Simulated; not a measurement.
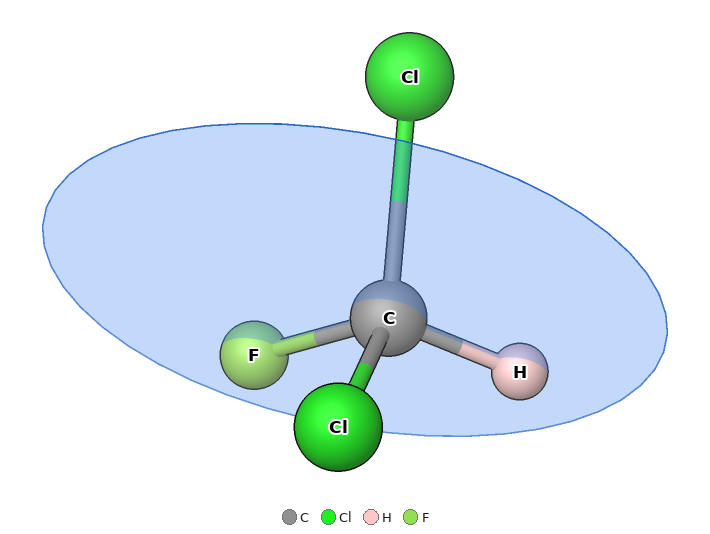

All proper rotation axes (lines) and mirror planes (discs) of the structure are drawn in. Depth is shown by fading: the farther an atom, the more it takes the colour of the background. The computed structure is the end point of a PBE0-D4/def2-TZVP optimisation.

Name the symmetry elements and the point group.

It has 1 mirror plane. Point group Cs. The group has 2 operations. The geometry is achiral, and symmetry allows a dipole moment.

Run time: the PBE0-D4/def2-TZVP run behind this (5 atoms in its input) needed 25 s of wall time on 2 threads of Arm Neoverse V1. The host was shared, so the time is rough. The program was a development build.
